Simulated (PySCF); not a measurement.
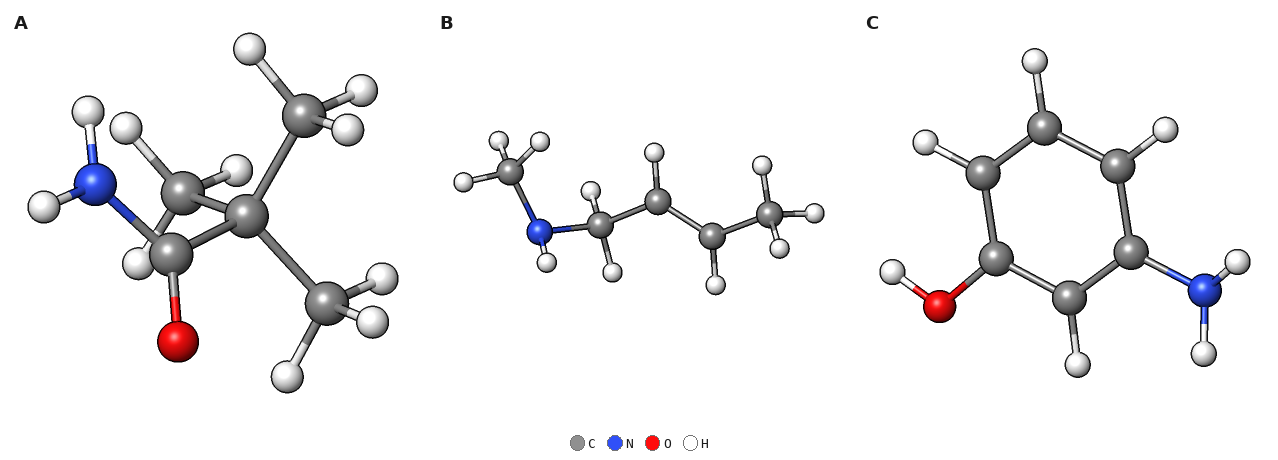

Simulated data, not a measurement (program: PySCF).

```xyz
18
charge 0, multiplicity 1
C    -0.1924    0.2962    1.4206
C    -0.3816    0.0336   -0.0786
C    -1.7931   -0.4842   -0.3371
C    -0.1501    1.3244   -0.8735
C     0.6165   -1.0453   -0.5374
N     1.9314   -0.7269   -0.3965
O     0.2646   -2.1140   -0.9927
H     0.8004    0.7123    1.6524
H    -0.9432    1.0198    1.7747
H    -0.3140   -0.6299    2.0026
H    -2.5350    0.2623   -0.0148
H    -1.9731   -1.4214    0.2071
H    -1.9447   -0.6958   -1.4046
H     0.8434    1.7613   -0.6879
H    -0.2427    1.1460   -1.9555
H    -0.8986    2.0808   -0.5898
H     2.6185   -1.4120   -0.6806
H     2.2433    0.1535   -0.0172
```

Which panel shows the molecule in this file?

A. The file holds C5H11NO, `CC(C)(C)C(N)=O`.

Time and hardware: 3 timed runs behind this (inputs of 15 to 18 atoms) took 28 to 47 s of wall time each, on one thread (processor not recorded).
